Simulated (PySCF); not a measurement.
```xyz
20
charge 1, multiplicity 1
C    -3.0177   -0.6380    1.1764
C    -1.9934   -0.7026    0.0646
O    -0.7334   -0.7262    0.8009
C    -0.0316    0.3742    0.8821
O     1.0235    0.3477   -0.3370
C     1.9579    1.3826   -0.1778
C     1.5892   -0.9448   -0.5792
H    -2.8990    0.3565    1.6193
H    -2.9236   -1.4742    1.8536
H    -4.0405   -0.7317    0.8582
H    -1.9270    0.1739   -0.5770
H    -1.9783   -1.5708   -0.6356
H    -0.5712    1.3144    0.7055
H     0.5537    0.3468    1.7683
H     2.8321    1.0420    0.5004
H     2.3921    1.5906   -1.1640
H     1.6200    2.3155    0.3476
H     1.2864   -1.2850   -1.5367
H     1.3135   -1.6448    0.2523
H     2.6656   -0.7891   -0.5888
```

Geometry: a frame of a GFN2-xTB molecular-dynamics simulation, not a minimum.

Describe the molecule in this file.

It has 20 atoms: 5 carbon, 13 hydrogen and 2 oxygen (C₅H₁₃O₂⁺). Its SMILES string is `CCOC[O+](C)C`. It has no ring. Among its groups: ether. Coordination: 5 C tetrahedral; 1 O bent; 1 O trigonal pyramidal.

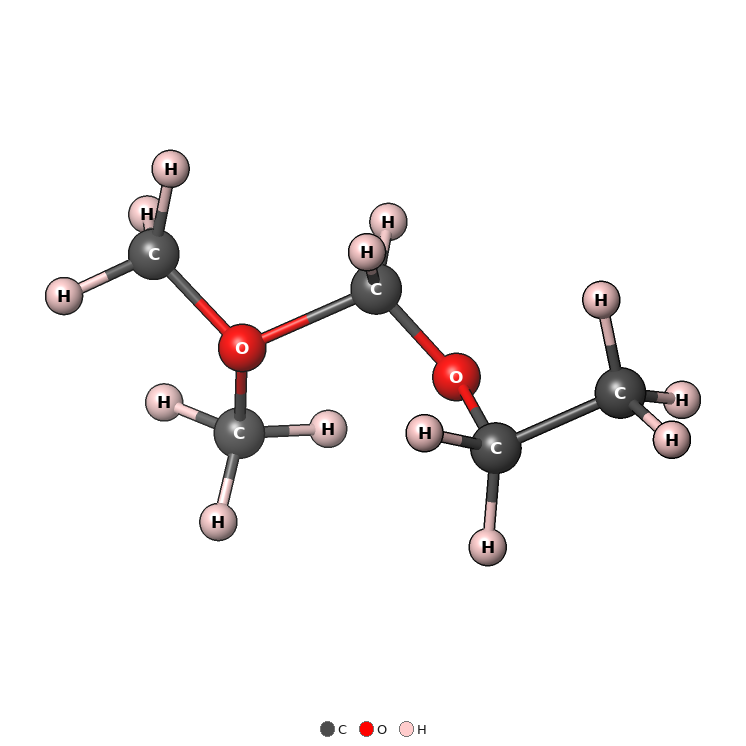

The PBE0/pcSseg-1 NMR shielding run behind this (20 atoms in its input) took 16 s on one thread of Intel Xeon 6975P-C, with a peak memory of 0.83 GiB. The host was shared with other jobs, which can slow a run.
